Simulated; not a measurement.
# 64-atom supercell of rocksalt LiCl, part 3 of 3

PAW.

## (4) r²SCAN on the same atoms

The input, in.yaml:

```yaml
crystal:
  lattice:
    - [10.132709, 0.000000, 0.000000]
    - [0.000000, 10.132709, 0.000000]
    - [0.000000, 0.000000, 10.132709]
  atoms:
    - { symbol: Cl, position: [0.250000, 0.000000, 0.000000] }
    - { symbol: Cl, position: [0.250000, 0.000000, 0.500000] }
    - { symbol: Cl, position: [0.250000, 0.500000, 0.000000] }
    - { symbol: Cl, position: [0.250000, 0.500000, 0.500000] }
    - { symbol: Cl, position: [0.750000, 0.000000, 0.000000] }
    - { symbol: Cl, position: [0.750000, 0.000000, 0.500000] }
    - { symbol: Cl, position: [0.750000, 0.500000, 0.000000] }
    - { symbol: Cl, position: [0.750000, 0.500000, 0.500000] }
    - { symbol: Cl, position: [0.000000, 0.250000, 0.000000] }
    - { symbol: Cl, position: [0.000000, 0.250000, 0.500000] }
    - { symbol: Cl, position: [0.000000, 0.750000, 0.000000] }
    - { symbol: Cl, position: [0.000000, 0.750000, 0.500000] }
    - { symbol: Cl, position: [0.500000, 0.250000, 0.000000] }
    - { symbol: Cl, position: [0.500000, 0.250000, 0.500000] }
    - { symbol: Cl, position: [0.500000, 0.750000, 0.000000] }
    - { symbol: Cl, position: [0.500000, 0.750000, 0.500000] }
    - { symbol: Cl, position: [0.000000, 0.000000, 0.250000] }
    - { symbol: Cl, position: [0.000000, 0.000000, 0.750000] }
    - { symbol: Cl, position: [0.000000, 0.500000, 0.250000] }
    - { symbol: Cl, position: [0.000000, 0.500000, 0.750000] }
    - { symbol: Cl, position: [0.500000, 0.000000, 0.250000] }
    - { symbol: Cl, position: [0.500000, 0.000000, 0.750000] }
    - { symbol: Cl, position: [0.500000, 0.500000, 0.250000] }
    - { symbol: Cl, position: [0.500000, 0.500000, 0.750000] }
    - { symbol: Cl, position: [0.250000, 0.250000, 0.250000] }
    - { symbol: Cl, position: [0.250000, 0.250000, 0.750000] }
    - { symbol: Cl, position: [0.250000, 0.750000, 0.250000] }
    - { symbol: Cl, position: [0.250000, 0.750000, 0.750000] }
    - { symbol: Cl, position: [0.750000, 0.250000, 0.250000] }
    - { symbol: Cl, position: [0.750000, 0.250000, 0.750000] }
    - { symbol: Cl, position: [0.750000, 0.750000, 0.250000] }
    - { symbol: Cl, position: [0.750000, 0.750000, 0.750000] }
    - { symbol: Li, position: [0.000000, 0.000000, 0.000000] }
    - { symbol: Li, position: [0.000000, 0.000000, 0.500000] }
    - { symbol: Li, position: [0.000000, 0.500000, 0.000000] }
    - { symbol: Li, position: [0.000000, 0.500000, 0.500000] }
    - { symbol: Li, position: [0.500000, 0.000000, 0.000000] }
    - { symbol: Li, position: [0.500000, 0.000000, 0.500000] }
    - { symbol: Li, position: [0.500000, 0.500000, 0.000000] }
    - { symbol: Li, position: [0.500000, 0.500000, 0.500000] }
    - { symbol: Li, position: [0.250000, 0.250000, 0.000000] }
    - { symbol: Li, position: [0.250000, 0.250000, 0.500000] }
    - { symbol: Li, position: [0.250000, 0.750000, 0.000000] }
    - { symbol: Li, position: [0.250000, 0.750000, 0.500000] }
    - { symbol: Li, position: [0.750000, 0.250000, 0.000000] }
    - { symbol: Li, position: [0.750000, 0.250000, 0.500000] }
    - { symbol: Li, position: [0.750000, 0.750000, 0.000000] }
    - { symbol: Li, position: [0.750000, 0.750000, 0.500000] }
    - { symbol: Li, position: [0.250000, 0.000000, 0.250000] }
    - { symbol: Li, position: [0.250000, 0.000000, 0.750000] }
    - { symbol: Li, position: [0.250000, 0.500000, 0.250000] }
    - { symbol: Li, position: [0.250000, 0.500000, 0.750000] }
    - { symbol: Li, position: [0.750000, 0.000000, 0.250000] }
    - { symbol: Li, position: [0.750000, 0.000000, 0.750000] }
    - { symbol: Li, position: [0.750000, 0.500000, 0.250000] }
    - { symbol: Li, position: [0.750000, 0.500000, 0.750000] }
    - { symbol: Li, position: [0.000000, 0.250000, 0.250000] }
    - { symbol: Li, position: [0.000000, 0.250000, 0.750000] }
    - { symbol: Li, position: [0.000000, 0.750000, 0.250000] }
    - { symbol: Li, position: [0.000000, 0.750000, 0.750000] }
    - { symbol: Li, position: [0.500000, 0.250000, 0.250000] }
    - { symbol: Li, position: [0.500000, 0.250000, 0.750000] }
    - { symbol: Li, position: [0.500000, 0.750000, 0.250000] }
    - { symbol: Li, position: [0.500000, 0.750000, 0.750000] }
kpoints:
  mp_grid: { grid: [1, 1, 1] }
hamiltonian:
  xc: r2scan
scf:
  occupations: { method: fermi_dirac, width: 0.01 }
output:
  forces: true
  eigenvalues: true
  populations: true
  eigenstates: { kpoints: [[0, 0, 0]], e_range: [-6.0, 6.0], localisation: true }
  write_density: true
  write_potential: true
  elf: true
  volumetric_format: npy
```

The run is started by

```bash
$ dft run in.yaml --threads 2 --pin off --max-ram 30400MiB --runs-dir r --events-out ev --progress --plain --backend cuda --devices 0, --max-vram 18GiB
```

What it wrote:

```text
Pseudopotentials: kind: paw
Functional definition: r2SCAN
  parameter k0 = 0.174
  parameter k1 = 0.065
  parameter a1 = 4.9479
  exchange = r2scan_x(k0 = k0, k1 = k1, a1 = a1)
  correlation = r2scan_c
Crystal: 64 atoms, lattice volume = 1040.343 Å³
Basis set: ecut = 500 eV, 26529 PW (Γ), exchange–correlation on 300×300×300 points (64 copies of the dense FFT grid, shifted against one another)
Bands: 224, of which v1, the nominal top of the filled ones, is band 160 counted from 1 (159 counted from 0)
Symmetry: 1536 space group operations
Space group: Fm-3m (ITA 225), of the structure as read, at distance tolerance 1.0e-4 Å
k-points: 1
Non-local potential: Cl, projectors of the file, l = 0: 2, l = 1: 2, l = 2: 2
Non-local potential: Li, projectors of the file, l = 0: 3, l = 1: 2, l = 2: 1
PAW form: soft (Blöchl's): semilocal exchange-correlation on the pseudo side does not see the compensation charge
PAW frozen core: Cl, regenerated for the run's functional (the file was generated under x = pbe(κ = 0.804, μ = 0.2195149727645171), c = pbe(β = 0.06672455060314922))
PAW one-centre angular grid: Cl, 302 points (default); XC on 160 Gauss nodes
PAW one-centre angular grid: Li, 302 points (default); XC on 327 of its mesh's 2665 points in the sphere
Initial density: superposition of atomic densities (neutral atoms: chi_scale 0, normalization atom), corrected by the library's trained network
Initial wavefunctions: pseudopotential atomic-orbital guess
Functional: x = r2scan, c = r2scan; τ floored in thin density (d = 2e-4 eV/Å³)
SCF iter   1: F=—  HF=-41368.168667 eV  |F-HF|=—  |Δ(HF+E_count)|=         —  Δρ=4.41e-3  dr2=9.04e-2  dr2_τ=8.42e-2  ethr=1.77e-3  ⟨swp⟩=6.0  Hψ=936  notcnv=0  defer=30
preconditioner: auto → Resta (q_TF=auto, 2.242 Å⁻¹)  ε∞=2.6  [insulator: Δε(μ)=7.430 eV  Ē_g=14.442 eV  σ=0.010 eV  W_gap=1.00  n_scr=202 (ndim 8)  ℏωp=18.4 eV  f_vac=0.000  D(μ)=0.00/eV (n_scr^D=0)  ε∞_Penn≈2.6]
SCF iter   2: F=—  HF=-41368.877940 eV  |F-HF|=—  |Δ(HF+E_count)|=   7.09e-1  Δρ=2.41e-3  dr2=3.20e-2  dr2_τ=1.01e-3  ethr=2.83e-5  ⟨swp⟩=3.0  Hψ=428  notcnv=0  defer=59
SCF iter   3: F=—  HF=-41368.879693 eV  |F-HF|=—  |Δ(HF+E_count)|=   1.75e-3  Δρ=4.45e-4  dr2=1.37e-3  dr2_τ=4.52e-4  ethr=9.98e-6  ⟨swp⟩=2.0  Hψ=170  notcnv=0  defer=59
SCF iter   4: F=—  HF=-41368.880044 eV  |F-HF|=—  |Δ(HF+E_count)|=   3.51e-4  Δρ=8.36e-5  dr2=5.17e-5  dr2_τ=3.03e-6  ethr=4.30e-7  ⟨swp⟩=2.0  Hψ=325  notcnv=0  defer=59
SCF iter   5: F=—  HF=-41368.880509 eV  |F-HF|=—  |Δ(HF+E_count)|=   4.65e-4  Δρ=1.12e-5  dr2=1.18e-6  dr2_τ=4.46e-8  ethr=1.61e-8  ⟨swp⟩=2.0  Hψ=286  notcnv=0  defer=59
SCF iter   6: F=-41368.880510 eV  HF=-41368.880510 eV  |F-HF|=9.69e-9  |Δ(HF+E_count)|=   8.76e-7  Δρ=1.76e-6  dr2=3.02e-8  dr2_τ=1.45e-9  ethr=3.13e-11  ⟨swp⟩=38.0  Hψ=3095  notcnv=0
SCF 1 converged in 6 iterations: F = -41368.880510 eV  dr2 = 3.02e-8
NSCF: frozen V_eff on 1 k-points
SCF converged after 6 iterations
Free energy (F): -41368.880510 eV
Harris-Foulkes:  -41368.880510 eV  (|F-HF|=9.69e-9)
Internal energy: -41368.880510 eV  (E = F + TS)
E sigma→0 (E₀):  -41368.880510 eV
Fermi energy:    5.401803 eV
--- Per-component energies (eV) ---
  E_band       = -3452.067948
  E_kinetic    = 5892.059421
  E_local      = -10141.023333  (includes V_loc(G=0)·N_el)
  E_nonlocal   = -157.478098
  E_hartree    = 2949.630035
  E_xc         = -3702.080937
  E_vxc        = -4836.487882  (∫ρ·V_xc dr)
  E_paw        = -22031.367705  (= ΣΔE_a)
  E_vpaw       = -364.650470  (= ΣTr[D̂ρ^β])
  E_aug_tail   = -0.002357  (compensation charges beyond the density's cutoff)
  E_vtau       = 256.257762  (kinetic-family band-sum trace: ∫τ·v_τ [+ j·A + Jᵃ·Aᵃ] dr)
  E_ewald      = -14174.252519
  E_core_change = -4.365017  (= ΣΔE_core)
  E_smearing   = -0.000000  (= −TS)
  E_closure    = -0.000000  (closes the sum)
  Σ components = -41368.880510   (vs F -41368.880510, Δ=0.00e0)
--- Forces (eV/Å), atoms counted from 1 ---
  atom   1  Cl    -0.00000000    -0.00000000     0.00000000
  atom   2  Cl    -0.00000000    -0.00000000     0.00000000
  atom   3  Cl    -0.00000000    -0.00000000    -0.00000000
  atom   4  Cl    -0.00000000    -0.00000000     0.00000000
  atom   5  Cl    -0.00000000    -0.00000000    -0.00000000
  atom   6  Cl    -0.00000000    -0.00000000    -0.00000000
  atom   7  Cl    -0.00000000    -0.00000000    -0.00000000
  atom   8  Cl    -0.00000000    -0.00000000    -0.00000000
  atom   9  Cl    -0.00000000    -0.00000000     0.00000000
  atom  10  Cl    -0.00000000    -0.00000000     0.00000000
  atom  11  Cl    -0.00000000    -0.00000000    -0.00000000
  atom  12  Cl    -0.00000000     0.00000000     0.00000000
  atom  13  Cl    -0.00000000    -0.00000000    -0.00000000
  atom  14  Cl    -0.00000000    -0.00000000    -0.00000000
  atom  15  Cl    -0.00000000    -0.00000000    -0.00000000
  atom  16  Cl    -0.00000000    -0.00000000    -0.00000000
  atom  17  Cl    -0.00000000    -0.00000000     0.00000000
  atom  18  Cl    -0.00000000    -0.00000000     0.00000000
  atom  19  Cl    -0.00000000    -0.00000000    -0.00000000
  atom  20  Cl    -0.00000000    -0.00000000    -0.00000000
  atom  21  Cl    -0.00000000    -0.00000000    -0.00000000
  atom  22  Cl    -0.00000000    -0.00000000    -0.00000000
  atom  23  Cl    -0.00000000    -0.00000000    -0.00000000
  atom  24  Cl    -0.00000000    -0.00000000    -0.00000000
  atom  25  Cl    -0.00000000    -0.00000000     0.00000000
  atom  26  Cl    -0.00000000    -0.00000000    -0.00000000
  atom  27  Cl    -0.00000000    -0.00000000     0.00000000
  atom  28  Cl    -0.00000000    -0.00000000    -0.00000000
  atom  29  Cl    -0.00000000    -0.00000000     0.00000000
  atom  30  Cl    -0.00000000    -0.00000000    -0.00000000
  atom  31  Cl    -0.00000000     0.00000000    -0.00000000
  atom  32  Cl    -0.00000000     0.00000000    -0.00000000
  atom  33  Li    -0.00000000    -0.00000000    -0.00000000
  atom  34  Li    -0.00000000    -0.00000000    -0.00000000
  atom  35  Li    -0.00000000    -0.00000000    -0.00000000
  atom  36  Li    -0.00000000    -0.00000000     0.00000000
  atom  37  Li    -0.00000000    -0.00000000     0.00000000
  atom  38  Li    -0.00000000    -0.00000000     0.00000000
  atom  39  Li    -0.00000000    -0.00000000    -0.00000000
  atom  40  Li    -0.00000000    -0.00000000    -0.00000000
  atom  41  Li    -0.00000000     0.00000000    -0.00000000
  atom  42  Li    -0.00000000    -0.00000000    -0.00000000
  atom  43  Li     0.00000000    -0.00000000    -0.00000000
  atom  44  Li     0.00000000    -0.00000000    -0.00000000
  atom  45  Li     0.00000000     0.00000000    -0.00000000
  atom  46  Li     0.00000000     0.00000000    -0.00000000
  atom  47  Li     0.00000000     0.00000000     0.00000000
  atom  48  Li     0.00000000    -0.00000000     0.00000000
  atom  49  Li    -0.00000000    -0.00000000     0.00000000
  atom  50  Li    -0.00000000    -0.00000000     0.00000000
  atom  51  Li    -0.00000000     0.00000000     0.00000000
  atom  52  Li    -0.00000000    -0.00000000     0.00000000
  atom  53  Li     0.00000000    -0.00000000     0.00000000
  atom  54  Li     0.00000000    -0.00000000     0.00000000
  atom  55  Li     0.00000000     0.00000000     0.00000000
  atom  56  Li     0.00000000    -0.00000000     0.00000000
  atom  57  Li    -0.00000000     0.00000000    -0.00000000
  atom  58  Li    -0.00000000    -0.00000000    -0.00000000
  atom  59  Li    -0.00000000    -0.00000000    -0.00000000
  atom  60  Li    -0.00000000    -0.00000000    -0.00000000
  atom  61  Li    -0.00000000     0.00000000     0.00000000
  atom  62  Li    -0.00000000    -0.00000000     0.00000000
  atom  63  Li    -0.00000000    -0.00000000     0.00000000
  atom  64  Li    -0.00000000    -0.00000000     0.00000000
  max |Σ_I F_I| component: 2.91e-25 eV/Å
--- Band table (eV) ---
  k-point 0: bands = ["-43.0216", "-43.0195", "-43.0195", "-43.0195", "-43.0195", "-43.0195", "-43.0195", "-43.0184", "-43.0184", "-43.0184", "-43.0184", "-43.0184", "-43.0184", "-43.0184", "-43.0184", "-43.0184", "-43.0184", "-43.0184", "-43.0184", "-43.0184", "-43.0184", "-43.0184", "-43.0184", "-43.0174", "-43.0174", "-43.0174", "-43.0174", "-43.0174", "-43.0174", "-43.0174", "-43.0174", "-43.0174", "-12.4559", "-12.0414", "-12.0414", "-12.0414", "-12.0414", "-12.0414", "-12.0414", "-11.8133", "-11.8133", "-11.8133", "-11.8133", "-11.8104", "-11.8104", "-11.8104", "-11.8104", "-11.8104", "-11.8104", "-11.8104", "-11.8104", "-11.8104", "-11.8104", "-11.8104", "-11.8104", "-11.5453", "-11.5453", "-11.5453", "-11.5453", "-11.5453", "-11.5453", "-11.5357", "-11.5357", "-11.5357", "-1.4414", "-1.4414", "-1.4414", "-1.3570", "-1.3570", "-1.3570", "-1.3570", "-0.6163", "-0.6163", "-0.6163", "-0.6163", "-0.6163", "-0.6163", "-0.6163", "-0.6163", "-0.6163", "-0.6163", "-0.6163", "-0.6163", "-0.5797", "-0.5797", "-0.5797", "-0.5797", "-0.5797", "-0.5797", "-0.5797", "-0.5797", "-0.5797", "-0.5797", "-0.5797", "-0.5797", "0.0704", "0.0704", "0.0704", "0.0704", "0.0704", "0.0704", "0.1130", "0.1130", "0.1130", "0.1130", "0.1130", "0.1130", "0.1130", "0.1130", "0.1130", "0.1130", "0.1130", "0.1130", "0.4725", "0.4725", "0.4725", "0.4725", "0.4725", "0.4725", "0.5167", "0.5167", "0.5167", "0.5167", "0.5167", "0.5167", "1.0263", "1.0263", "1.0263", "1.0263", "1.0263", "1.0263", "1.0263", "1.0263", "1.0263", "1.0263", "1.0263", "1.0263", "1.3495", "1.3495", "1.3495", "1.3495", "1.3495", "1.3495", "1.3495", "1.3495", "1.3495", "1.3495", "1.3495", "1.3495", "1.3747", "1.3747", "1.3747", "1.3747", "1.3747", "1.3747", "1.3747", "1.3747", "1.6670", "1.6670", "1.6670", "9.1256", "9.2304", "9.2304", "9.2304", "9.2304", "10.3375", "10.3375", "10.3375", "10.4700", "10.4700", "10.4700", "10.7383", "10.7383", "10.7383", "10.7383", "10.7383", "10.7383", "10.7383", "10.7383", "10.7383", "10.7383", "10.7383", "10.7383", "11.3273", "11.3273", "11.3273", "11.3273", "11.3273", "11.3273", "11.7766", "11.7766", "11.7766", "11.7766", "11.7766", "11.7766", "11.9161", "11.9161", "11.9161", "11.9161", "11.9161", "11.9161", "11.9161", "11.9161", "12.0968", "12.0968", "12.0968", "12.0968", "12.0968", "12.0968", "12.3274", "12.3274", "12.3274", "12.3274", "12.3274", "12.3274", "12.7147", "12.7147", "12.7147", "12.7147", "12.7147", "12.7147", "12.7147", "12.7147", "12.7147"]
--- Löwdin populations: 64 sites ---
  site symbol       q [e]
     0     Cl      7.6300
     1     Cl      7.6300
     2     Cl      7.6300
     3     Cl      7.6300
     4     Cl      7.6300
     5     Cl      7.6300
     6     Cl      7.6300
     7     Cl      7.6300
     8     Cl      7.6300
     9     Cl      7.6300
    10     Cl      7.6300
    11     Cl      7.6300
    12     Cl      7.6300
    13     Cl      7.6300
    14     Cl      7.6300
    15     Cl      7.6300
    16     Cl      7.6300
    17     Cl      7.6300
    18     Cl      7.6300
    19     Cl      7.6300
    20     Cl      7.6300
    21     Cl      7.6300
    22     Cl      7.6300
    23     Cl      7.6300
    24     Cl      7.6300
    25     Cl      7.6300
    26     Cl      7.6300
    27     Cl      7.6300
    28     Cl      7.6300
    29     Cl      7.6300
    30     Cl      7.6300
    31     Cl      7.6300
    32     Li      2.3181
    33     Li      2.3181
    34     Li      2.3181
    35     Li      2.3181
    36     Li      2.3181
    37     Li      2.3181
    38     Li      2.3181
    39     Li      2.3181
    40     Li      2.3181
    41     Li      2.3181
    42     Li      2.3181
    43     Li      2.3181
    44     Li      2.3181
    45     Li      2.3181
    46     Li      2.3181
    47     Li      2.3181
    48     Li      2.3181
    49     Li      2.3181
    50     Li      2.3181
    51     Li      2.3181
    52     Li      2.3181
    53     Li      2.3181
    54     Li      2.3181
    55     Li      2.3181
    56     Li      2.3181
    57     Li      2.3181
    58     Li      2.3181
    59     Li      2.3181
    60     Li      2.3181
    61     Li      2.3181
    62     Li      2.3181
    63     Li      2.3181
  spilling = 0.005190 (of n_electrons = 320.000000)
```

It took 23 s on 1 × NVIDIA H100 80GB HBM3 with 2 threads of AMD EPYC 7R13, shared host; peak host memory 2.2 GiB.

Top filled level 1.667 eV, lowest empty level 9.126 eV: 7.46 eV apart at the Γ point alone.

Frontier states and how far they spread:

| level (eV) | spin | filling | atoms sharing it | main element | its share | largest atom |
| --- | --- | --- | --- | --- | --- | --- |
| 0.00 | both | 2.00 | 37.5 | Cl | 0.92 | – |
| 0.00 | both | 2.00 | 37.5 | Cl | 0.92 | – |
| 0.00 | both | 2.00 | 37.5 | Cl | 0.92 | – |
| 7.46 | both | 0.00 | 63.2 | Li | 0.55 | – |
| 7.56 | both | 0.00 | 61.9 | Li | 0.51 | – |
| 7.56 | both | 0.00 | 61.9 | Li | 0.51 | – |
| 7.56 | both | 0.00 | 62.6 | Li | 0.51 | – |
| 7.56 | both | 0.00 | 63.3 | Li | 0.51 | – |

The forces are under 0.005 eV/Å at this level too; no stress was asked, so this says nothing of the cell.

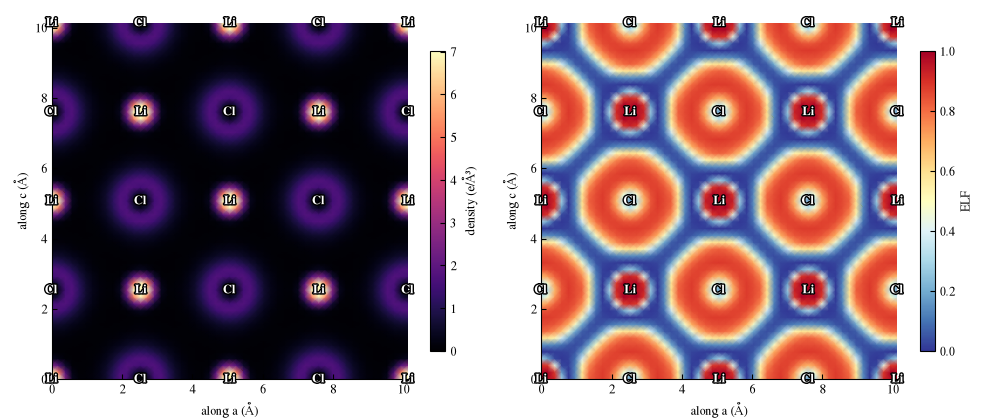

Density (left) and ELF (right) in a lattice plane of the grid's cell (edges 10.13 and 10.13 Å, at 0.000 of the third edge), which holds Cl and Li. Only atoms in the plane are labelled; the density scale stops at 7.02 e/Å³. Both are smooth fields of the valence electrons: close to the nuclei they are not physical.

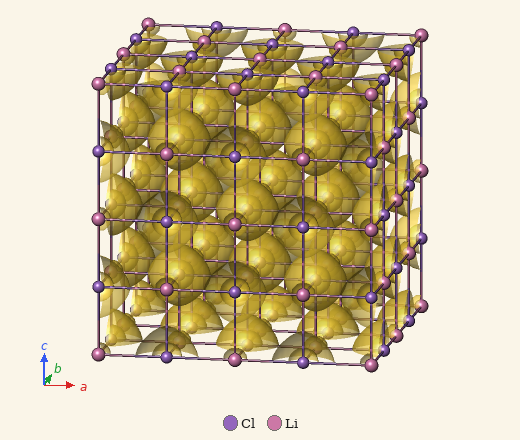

Surface of ELF = 0.82, drawn in one cell.

The highest ELF values outside the cores: 0.88 in the shell around Cl, 0.8 Å from Cl.

## (5) Outcome

The summary covers parts 1 to 3. Changes of volume or cell count from the first structure of part 1.

```
             level        time   k points  top filled to lowest empty (eV)  energy (eV/atom)  pressure (GPa)
PBEsol, relaxation  17 s (GPU)  (¼, ¼, ¼)                             6.83         -633.7407           -0.04
             HSE06  38 s (GPU)          Γ                             7.95         -644.3369               -
            r²SCAN  23 s (GPU)          Γ                             7.46         -646.3888               -
```

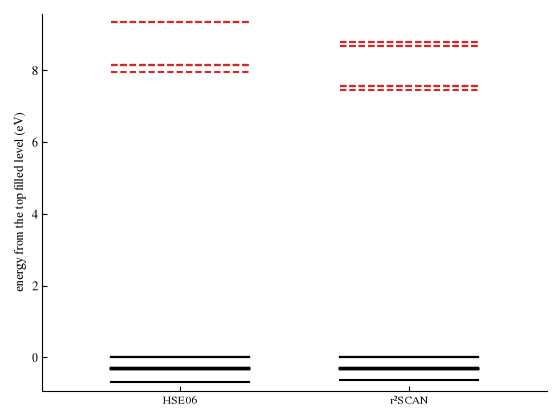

Levels near the gap by HSE06, r²SCAN: filled black, empty red and dashed.

| quantity | value |
| --- | --- |
| relaxation | 2 recorded steps, 0.00 eV gained |
| largest shift | 0.00 Å |
| relaxed cell | a = 10.133 Å, b = 10.133 Å, c = 10.133 Å, α = 90.00°, β = 90.00°, γ = 90.00° |

**What this shows.** The atoms kept their fractional positions, and energy and volume hardly changed. At the same k points, r²SCAN gives a spacing 0.50 eV smaller than the 7.95 eV of HSE06. The relaxation ran on other k points, so part of any difference from the later rows can come from the mesh. The price of HSE06 is about 1.7 times the time of r²SCAN here. With one k point the spacing samples only the states that fold onto it, so it can exceed the gap over the zone.
